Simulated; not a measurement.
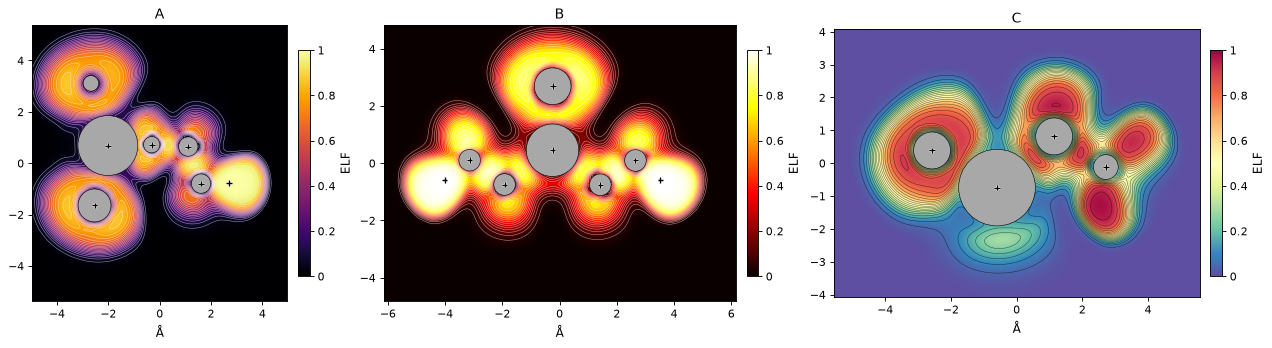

The ELF of 3 systems, each on a plane through atoms (crosses mark nuclei in the plane; grey discs cover the cores).

Level of theory: UKS PBE0-D4/def2-TZVP.

System 1: C2H6S4W (WS2(SMe)2) (charge +1, doublet), the plane of atoms W1, S9 and C10. Geometry: PBE-D4/def2-SVP; ⟨S²⟩ = 0.81, above the pure value of 0.75; core potentials replace the inner electrons of W.

| atom | x (Å) | y (Å) | z (Å) |
| --- | --- | --- | --- |
| W | 0.0322 | 0.0411 | -0.9481 |
| S | 2.1586 | 0.1277 | -0.5793 |
| S | -0.2398 | -0.8129 | -2.9168 |
| S | -1.0355 | 2.0496 | -0.8205 |
| C | -0.1926 | 3.0668 | 0.4613 |
| H | 0.2037 | 2.4522 | 1.2884 |
| H | -0.9708 | 3.7573 | 0.8400 |
| H | 0.6133 | 3.6408 | -0.0336 |
| S | -0.9452 | -1.4114 | 0.5971 |
| C | -0.0307 | -2.9945 | 0.5197 |
| H | 0.4321 | -3.1584 | -0.4699 |
| H | -0.7700 | -3.7876 | 0.7485 |
| H | 0.7447 | -2.9705 | 1.3131 |

System 2: C4H10BrGa (GaEt2Br) (charge +1, doublet), the plane of atoms C9, Ga1 and Br16. Geometry: r2SCAN-D4/def2-SVP.

```xyz
16

Ga   -0.2775   -0.4944    0.0429
C     1.7642   -0.2500    0.1743
C     2.3927   -1.5350    0.6282
H     1.8538    0.6035    0.8653
H     2.0002    0.0632   -0.8568
H     3.4890   -1.3539    0.6749
H     2.0880   -1.8424    1.6394
H     2.2430   -2.3694   -0.0719
C    -1.1413    1.3439   -0.3048
C    -2.6073    1.1644   -0.5704
H    -0.5400    1.7256   -1.1457
H    -0.8821    1.8758    0.6261
H    -3.0256    2.1799   -0.7453
H    -2.8234    0.5813   -1.4776
H    -3.1602    0.7412    0.2806
Br   -1.3737   -2.4337    0.2407
```

System 3: C2H5Br4NW (W(NEt)Br4) (charge +1, doublet), the plane of atoms N2, C3 and C4. Geometry: r2SCAN-D4/def2-SVP; core potentials replace the inner electrons of W.

```yaml
atoms:
  - { symbol: W, position_ang: [0.3660, 0.1676, -1.8825] }
  - { symbol: N, position_ang: [0.4205, 0.0772, -0.1770] }
  - { symbol: C, position_ang: [0.3610, 0.0515, 1.2475] }
  - { symbol: C, position_ang: [-1.0738, -0.0409, 1.7586] }
  - { symbol: H, position_ang: [0.9702, -0.8114, 1.5766] }
  - { symbol: H, position_ang: [0.8685, 0.9663, 1.6082] }
  - { symbol: H, position_ang: [-1.0494, -0.0564, 2.8578] }
  - { symbol: H, position_ang: [-1.6663, 0.8281, 1.4386] }
  - { symbol: H, position_ang: [-1.5624, -0.9619, 1.4103] }
  - { symbol: Br, position_ang: [2.8143, -0.3112, -2.5732] }
  - { symbol: Br, position_ang: [0.7488, 2.4915, -2.3191] }
  - { symbol: Br, position_ang: [-1.9588, -0.0999, -2.3841] }
  - { symbol: Br, position_ang: [0.7613, -2.3003, -2.5617] }
```

Question: Match each panel to its system.

Answer: Panel A is system 3, C2H5Br4NW: the plane holds W, N, C, H and Br. C–N (1.43 Å): the ELF peaks at about 0.90 between the atoms, as expected for localised, covalent bonding. Panel B is system 2, C4H10BrGa: the plane holds Ga, C, H and Br. C–C (1.50 Å): the ELF peaks at about 0.95 between the atoms, as expected for localised, covalent bonding. Panel C is system 1, C2H6S4W: the plane holds W, S and C. C–S (1.83 Å): the ELF peaks at about 0.90 between the atoms (a covalent bond).

Run times: 3 timed runs behind this (PBE0-D4/def2-TZVP single point; inputs of 13 to 16 atoms) needed 11 to 19 s of wall time each, on one NVIDIA H100 GPU, with 2 threads of AMD EPYC 7R13. Launch command: `dft run in.yaml --threads 2 --pin off --events-out ev --progress --plain --max-ram 32768MiB --backend cuda --devices 0, --max-vram 18GiB`. The hosts and some GPUs were shared, so the times are rough. The program was a development build.
